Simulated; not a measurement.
# Hf(0001) / 4.5 Å / 1 layer Zr(0001) / 5.5 Å / Hf(0001): current against voltage, part 2 of 2

Wanted: I(V), the biased transmission and the potential profile of Hf(0001) / 4.5 Å / 1 layer Zr(0001) / 5.5 Å / Hf(0001).

unnamed code; plane-wave DFT, PBE, PAW files; density and current solved under bias between two reservoirs (Landauer), atoms on ideal sites; PAW set soft_1.

So far. Step 2 (With a voltage probe of 25 meV): The biased cycles converged, and the potential of a lead differs from one period to the next by at most 88 meV, more than the few hundredths of an eV wanted.

**3. Coherent transport alone**

The probe is taken away, which leaves coherent transport: elastic scattering and the film's resonances stay, the loss of phase and energy in the film goes, and states bound in the film are filled by rule, by the side they lie on.

The input, input.yaml:

```yaml
crystal:
  lattice:
    - [3.1967, 0.0, 0.0]
    - [-1.59835, 2.7684234083, 0.0]
    - [0.0, 0.0, 69.5202]
  atoms:
    - { symbol: Hf, position: [0.3333333333, 0.6666666667, 0.1006901591] }
    - { symbol: Hf, position: [0.6666666667, 0.3333333333, 0.1370666367] }
    - { symbol: Hf, position: [0.3333333333, 0.6666666667, 0.1734431144] }
    - { symbol: Hf, position: [0.6666666667, 0.3333333333, 0.209819592] }
    - { symbol: Hf, position: [0.3333333333, 0.6666666667, 0.2461960696] }
    - { symbol: Hf, position: [0.6666666667, 0.3333333333, 0.2825725473] }
    - { symbol: Hf, position: [0.3333333333, 0.6666666667, 0.3189490249] }
    - { symbol: Hf, position: [0.6666666667, 0.3333333333, 0.3553255025] }
    - { symbol: Hf, position: [0.3333333333, 0.6666666667, 0.3917019801] }
    - { symbol: Hf, position: [0.6666666667, 0.3333333333, 0.4280784578] }
    - { symbol: Zr, position: [0.3333333333, 0.6666666667, 0.4928078458] }
    - { symbol: Hf, position: [0.6666666667, 0.3333333333, 0.5719215422] }
    - { symbol: Hf, position: [0.3333333333, 0.6666666667, 0.6082980199] }
    - { symbol: Hf, position: [0.6666666667, 0.3333333333, 0.6446744975] }
    - { symbol: Hf, position: [0.3333333333, 0.6666666667, 0.6810509751] }
    - { symbol: Hf, position: [0.6666666667, 0.3333333333, 0.7174274527] }
    - { symbol: Hf, position: [0.3333333333, 0.6666666667, 0.7538039304] }
    - { symbol: Hf, position: [0.6666666667, 0.3333333333, 0.790180408] }
    - { symbol: Hf, position: [0.3333333333, 0.6666666667, 0.8265568856] }
    - { symbol: Hf, position: [0.6666666667, 0.3333333333, 0.8629333633] }
    - { symbol: Hf, position: [0.3333333333, 0.6666666667, 0.8993098409] }
kpoints:
  mp_grid: { grid: [7, 7, 1] }
hamiltonian:
  xc: pbe
  pseudopotentials: { kind: paw, paw: { folder: soft_1 } }
scf:
  occupations: { method: fermi_dirac, width: 0.1 }
  max_iter: 80
output:
  current_voltage:
    leads: [[4, 6], [15, 17]]
    bias: [0.5]
    kmesh: [14, 14]
    de: 0.036
    electrode_ends: [9, 11]
  write_potential: true
  write_density: true
  volumetric_format: npy
```

Launch:

```bash
$ dft run input.yaml --threads 4 --pin off --max-ram 15360MiB --backend cpu --events-out ev --progress --plain --runs-dir out
```

Numbers of over 12 decimals in the logs are rounded to 6 here.

Output:

```text
[...]
Crystal: 21 atoms, lattice volume = 615.241 Å³
Basis set: ecut = 420 eV, 12149 PW (Γ)
Bands: 320, of which v1, the nominal top of the filled ones, is band 266 counted from 1 (265 counted from 0)
Symmetry: 6 space group operations
[...]
k-points: 8 of 49 (time reversal used)
[...]
SCF iter   1: F=—  HF=-318629.811509 eV  |F-HF|=—  |Δ(HF+E_count)|=         —  Δρ=3.97e-2  dr2=5.51e2  ethr=3.10e-3  ⟨swp⟩=6.9  Hψ=8176  notcnv=0  defer=46
[...]
SCF iter  14: F=-318622.844417 eV  HF=-318622.844417 eV  |F-HF|=1.13e-8  |Δ(HF+E_count)|=   2.38e-8  Δρ=8.82e-7  dr2=9.64e-9  ethr=1.88e-11  ⟨swp⟩=24.4  Hψ=15444  notcnv=0
SCF 1 converged in 14 iterations: F = -318622.844417 eV  dr2 = 9.64e-9
[...]
bias +0 V, iteration  1: dr2 1.85e-1 eV, mean Fermi level 12.8047 eV
bias +0 V, iteration  2: dr2 5.91e-3 eV, mean Fermi level 12.8042 eV
bias +0 V, iteration  3: dr2 1.58e-3 eV, mean Fermi level 12.8046 eV
bias +0 V, iteration  4: dr2 7.58e-5 eV, mean Fermi level 12.8054 eV
bias +0 V, iteration  5: dr2 9.56e-6 eV, mean Fermi level 12.8054 eV
bias +0 V, iteration  6: dr2 1.12e-6 eV, mean Fermi level 12.8055 eV
bias +0 V, iteration  7: dr2 2.91e-7 eV, mean Fermi level 12.8056 eV
bias +0 V, iteration  8: dr2 4.59e-8 eV, mean Fermi level 12.8056 eV
bias +0.5 V, iteration  1: dr2 4.86e2 eV, mean Fermi level 12.7712 eV
bias +0.5 V, iteration  2: dr2 3.56e1 eV, mean Fermi level 12.7945 eV
bias +0.5 V, iteration  3: dr2 6.03e0 eV, mean Fermi level 12.8021 eV
bias +0.5 V, iteration  4: dr2 1.44e-1 eV, mean Fermi level 12.8026 eV
bias +0.5 V, iteration  5: dr2 4.54e-3 eV, mean Fermi level 12.8023 eV
bias +0.5 V, iteration  6: dr2 1.29e-3 eV, mean Fermi level 12.8025 eV
bias +0.5 V, iteration  7: dr2 3.87e-4 eV, mean Fermi level 12.8028 eV
bias +0.5 V, iteration  8: dr2 5.88e-5 eV, mean Fermi level 12.8028 eV
bias +0.5 V, iteration  9: dr2 2.63e-6 eV, mean Fermi level 12.8028 eV
bias +0.5 V, iteration 10: dr2 5.51e-7 eV, mean Fermi level 12.8028 eV
bias +0.5 V, iteration 11: dr2 7.69e-8 eV, mean Fermi level 12.8029 eV
transmission: 106 of 1008 steps passed
transmission: 206 of 1008 steps passed
[...]
transmission: 1008 of 1008 steps passed
[...]
SCF converged after 14 iterations
Free energy (F): -318622.844417 eV
[...]
Internal energy: -318622.050287 eV  (E = F + TS)
E sigma→0 (E₀):  -318622.447352 eV
Entropy (-TS):   -0.794130 eV (-37.816 meV/atom)
Fermi energy:    12.810939 eV
[...]
--- Band table (eV; the first three rows and the last of 8) ---
  k-point 0: bands = [... 262 lower, 13.7473, 13.7852, 13.7852, 13.7880, 13.7880, 13.7944, 13.7944, 13.7968, ... 50 higher]
  k-point 1: bands = [... 262 lower, 13.0698, 13.1559, 13.1653, 13.2470, 13.2489, 13.3611, 13.3704, 13.4144, ... 50 higher]
  k-point 2: bands = [... 262 lower, 12.2971, 12.4165, 12.6001, 12.7129, 12.7132, 12.8573, 13.0300, 13.1916, ... 50 higher]
  k-point 7: bands = [... 262 lower, 12.4403, 12.4670, 12.4730, 12.5046, 12.5349, 12.5900, 12.6581, 12.6783, ... 50 higher]
--- Current–voltage curve ---
[...]
electrodes : end at 29.76 and 39.76 Å
  density    : 390 bands, filled at a thermal energy of 1.000e-1 eV; current at 300 K
[...]
At 0 V the conductance is 2.1400e-6 S, 2.4181e13 S/m².
  At 0.5 V, more electrons lie in bound states, which couple to no lead and are filled by their side, than have moved since 0 V: before a thin film that holds them the field can be low. See output.current_voltage.electrode_ends.
```

Wall time 14 min (4 threads of Arm Neoverse V1, shared host); peak memory 5.2 GiB; 51 min of CPU time.

This step gave:

```
conductance at 0 V                        : 2.42e13 S/m²
conductance at 0 V per cell               : 0.02762 G₀
current at 0.5 V                          : 3.01e-7 A
voltage drop at 0.5 V                     : 0.4668 V
I/V at the lowest positive bias, per cell : 0.007760 G₀
```

Cell area 8.850 Å². The current through one cell, I by bias:

```tsv
bias (V)	current through one cell, I (nA)
0.000	0
0.500	301
```

Curves for up to five of the biases; the window between the two Fermi levels is ±V/2. Table of transmission per spin, zone mean by energy, zero at the mean Fermi level; read off at these points:

```tsv
energy (eV)	0 V	0.5 V
-0.540	-	0.0514
-0.468	-	0.0150
-0.360	-	0.0111
-0.288	0.0111	0.00139
-0.216	0.00765	1.2e-4
-0.108	0.0150	0.0164
-0.036	0.0236	0.00853
0.000	0.0304	0.00757
0.036	0.0316	0.00428
0.108	0.0185	0.00886
0.216	0.0446	0.00579
0.288	0.0356	0.00215
0.360	-	0.00291
0.468	-	0.00765
0.540	-	0.00717
```

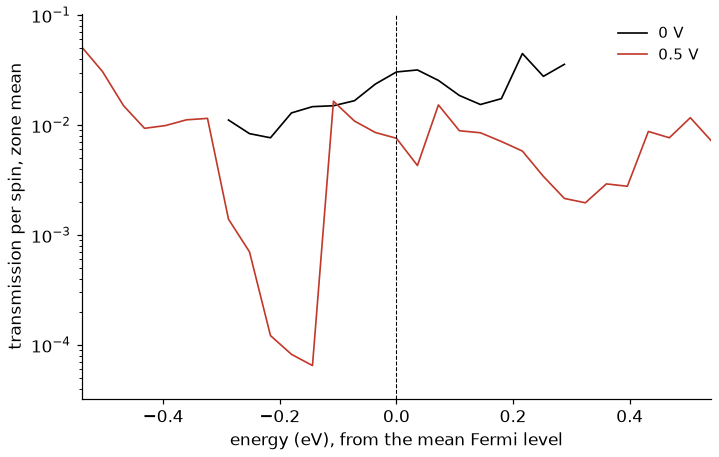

Transmission per spin, zone mean against energy.

Open channels of the leads at 0 V, zone mean against energy, zero at the Fermi level:

```tsv
energy (eV)	channels left	channels right
-0.288	0.429	0.429
-0.252	0.429	0.429
-0.216	0.429	0.429
-0.180	0.735	0.735
-0.144	0.704	0.704
-0.108	0.673	0.673
-0.072	0.673	0.673
-0.036	0.643	0.643
0.000	0.653	0.653
0.036	0.592	0.592
0.072	0.653	0.653
0.108	0.622	0.622
0.144	0.745	0.745
0.180	0.740	0.740
0.216	1.02	1.02
0.252	1.02	1.02
0.288	0.990	0.990
```

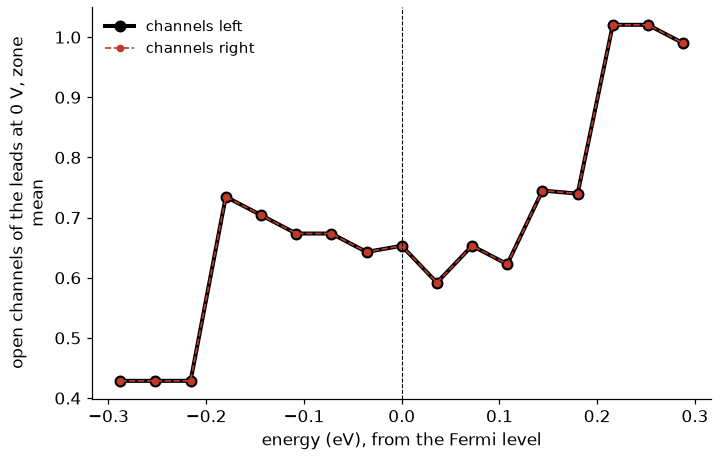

Open channels of the leads at 0 V, zone mean, plotted against energy.

Table of Hartree potential energy less that at 0 V, planar mean, 0.5 V by z:

```tsv
z (Å)	Hartree potential energy less that at 0 V, planar mean, 0.5 V (eV)
0	-0.00766
5	0.247
10	0.247
15	0.245
20	0.235
25	0.227
30	0.194
35	0.147
40	-0.200
45	-0.231
50	-0.236
55	-0.250
60	-0.254
65	-0.243
```

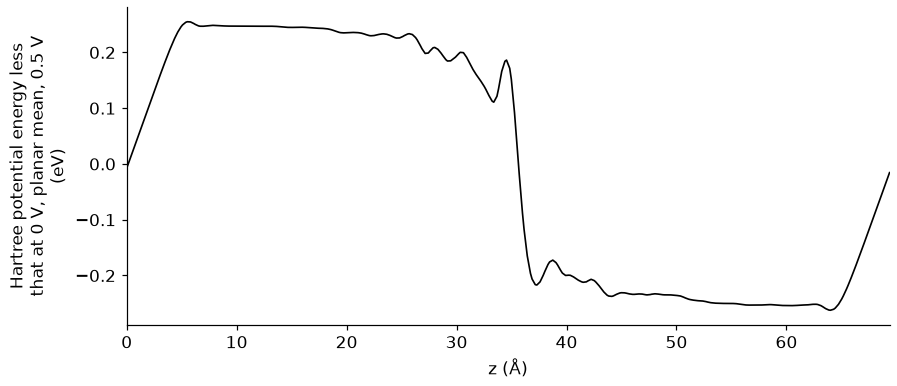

Hartree potential energy less that at 0 V, planar mean, 0.5 V against z.

The conductance at 0 V is 2.4e13 S/m², 0.65 % under the 2.4e13 S/m² of the last finished run.

**4. What came out**

- conductance at 0 V, with the probe: 2.4e13 S/m²
- current density at 0.5 V, with the probe: 9.26e12 A/m²
- voltage drop at 0.5 V, with the probe: 0.458 V

With the voltage probe the junction passes 9.3e12 A/m² at 0.5 V and has a conductance of 2.4e13 S/m² at 0 V. With 0.028 G0 per surface cell the junction is in the tunnelling regime. 91.5 % of the bias falls between the cuts in the two leads at 0.5 V, the rest at the reservoirs. The conductance at 0 V is 1.3 times I/V at 0.5 V: with the probe the transmission lists the coherent part alone, so this isn't traced here. The leads' potential fails to repeat by up to 88 meV, more than the few hundredths of an eV wanted. The program's estimate of what unresolved edges and levels may hide is 0.31 times the current at worst; it passes a fifth at 0.5 V, so those currents, and ratios taken from them, are uncertain by as much. On every other k-point the current with the probe differs by up to 43 % (at 0.5 V), so the mesh isn't converged. On every other k-point the current without the probe differs by up to 149 % (at 0.5 V), so these currents give the order of magnitude alone. With the voltage probe the current at 0.5 V is 2.73 times that of coherent transport alone; a probe lets electrons enter the film and leave at another wavevector and energy, and it also changes the film's filling under bias. Spin-orbit coupling is left out, which matters for Hf. Zr(0001) is compressed by 1.1 % in plane to fit Hf(0001).

[Logs are printed without paths, hosts, clocks, repeated set-up lines and the standing remarks that a program may print on its own settings, such as how far it seeks lower states.]

[Hosts, paths, dates, database ids (printed as entryN), source tags and the programs' standing remarks are cut or masked in the printed files.]
